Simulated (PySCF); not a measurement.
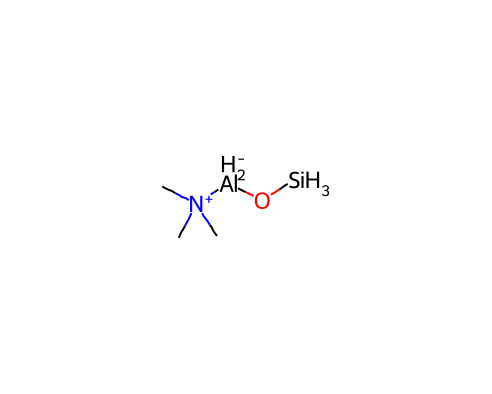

Structural formula above. The geometry was computed by an optimisation with PBE0-D3(BJ)/def2-SVP. No frequency run is at hand to confirm it as a minimum.

What does the molecule look like in three dimensions?

Formula C₃H₁₄AlNOSi. As SMILES it reads `C[N+](C)(C)[AlH2-][O][SiH3]`. Among its groups: Si–H bond, Si–O bond. Coordination: 3 C tetrahedral; 1 N tetrahedral; 1 Al tetrahedral; 1 O bent; 1 Si tetrahedral.

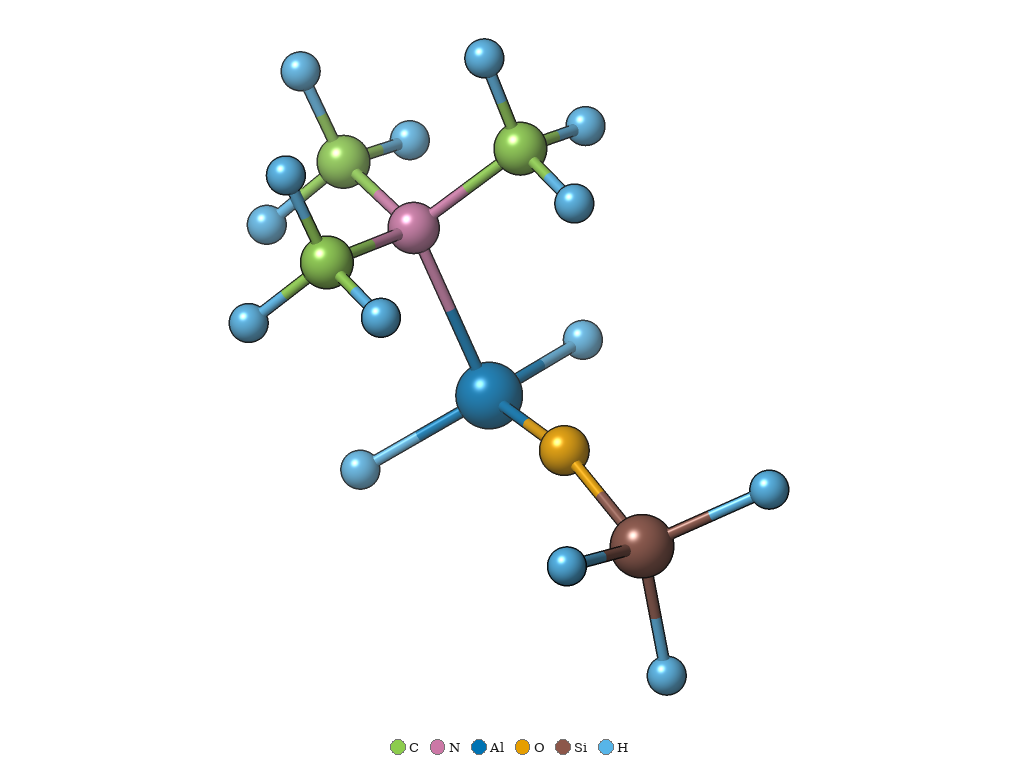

Cost: the PBE0-D3(BJ)/def2-SVP geometry optimisation behind this (21 atoms in its input) took 3 min on one thread of Arm Neoverse V2, with a peak memory of 0.74 GiB. The host was shared with other jobs.
